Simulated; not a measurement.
Consider CH₄AlN···CH₄.

The calculation's input:

```
crystal:
  periodic: [false, false, false]
  atoms:
    - {symbol: Al, position_ang: [-0.369217, -1.320006, -0.727304]}
    - {symbol: C, position_ang: [0.536112, 1.081301, 1.558938]}
    - {symbol: N, position_ang: [-0.249109, -2.454351, 0.428683]}
    - {symbol: H, position_ang: [0.411580, -0.000513, 1.650502]}
    - {symbol: C, position_ang: [-0.438130, 0.200222, -1.918726]}
    - {symbol: H, position_ang: [-0.426823, 1.553341, 1.360535]}
    - {symbol: H, position_ang: [1.232160, 1.314787, 0.751969]}
    - {symbol: H, position_ang: [0.936987, 1.471660, 2.494238]}
    - {symbol: H, position_ang: [-0.281123, -3.354164, 0.860235]}
    - {symbol: H, position_ang: [-1.056386, 0.991042, -1.489269]}
    - {symbol: H, position_ang: [-0.860716, -0.082787, -2.884600]}
    - {symbol: H, position_ang: [0.564467, 0.599366, -2.085302]}
basis:
  gaussian: {orbitals: def2-TZVPP}
hamiltonian: {xc: pbe0, dispersion: d4}
output: {orbitals: {seedname: orbitals}}
```

Launched as:

```sh
dft run in.yaml --threads 4 --pin off --events-out ev --progress --plain --max-ram 9574MiB
```

The product side of a reaction path; geometry: PBE0-D4/def2-TZVP.

Method: RKS PBE0-D4/def2-TZVPP.

Predict the electron density and electron localisation function between the atoms.

Answer. Al1···H4 (2.83 Å): the density falls to about 0.05 e/Å³ on the way; the ELF climbs to about 1 towards the hydrogen.
Al–N (1.62 Å): ρ is about 1 e/Å³ halfway; the ELF peaks at about 0.80 in the valence shell of N, 0.6 Å from its nucleus, and is about 0.40 at the midpoint.
C–Al (1.93 Å): ρ is about 0.72 e/Å³ halfway; the ELF peaks at about 0.95 between the atoms; a polar covalent bond.
N–H (1.00 Å): ρ is about 2.9 e/Å³ halfway; the ELF climbs to about 1 towards the hydrogen: a covalent bond by its length.

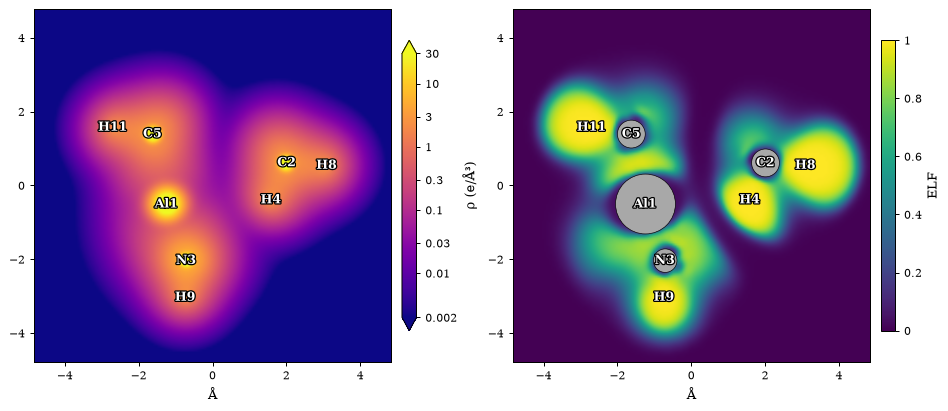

Computed electron density and electron localisation function on the plane of atoms N3, Al1 and C5, in this order. Grey discs cover the atomic cores in the ELF map. 

Time and hardware: the PBE0-D4/def2-TZVPP run behind this (12 atoms in its input) took 1.8 s of wall time on 4 threads of Intel Xeon Platinum 8488C. The host was shared, so the time is rough. The program was a development build.
